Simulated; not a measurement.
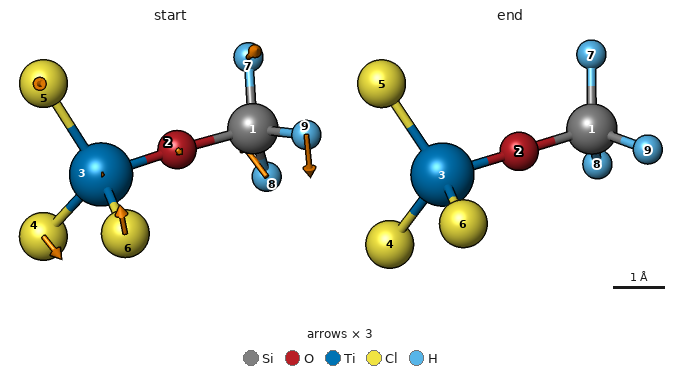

The structure of TiSiH$_{3}$OCl$_{3}$ before (left) and after (right) a relaxation, at one scale. The orange arrows give the displacements, 3 times their true length.

A ball-and-stick model, seen at a tilt.

The start comes from PBE-D4/def2-SVP.

Level of theory: RKS PBE0-D4/def2-TZVP. Settings: force threshold 0.005 eV/Å; at most 150 steps.

### What changed between the two?

Over 20 accepted moves (23 points after the start) the energy falls by 0.037 eV. Largest force component: 0.52 eV/Å at the start, 0.0025 eV/Å at the end. The line search rejected the trial steps at points 10, 12, 15 of the run, counted from 0. H8 moves most after the best rigid fit: 0.35 Å. By element the largest moves are H 0.35 Å, Cl 0.24 Å, O 0.06 Å, Ti 0.03 Å, Si 0.02 Å. Some distances before and after: Si1–O2 1.698 → 1.659 Å, Si1–H7 1.500 → 1.482 Å, Ti3–Cl4 2.191 → 2.180 Å, O2–Ti3 1.750 → 1.742 Å. Bond angles that change, for instance: Si1–O2–Ti3 177.0° → 179.7°. The run took 3.6 min on 4 threads of Arm Neoverse V2 (shared host).
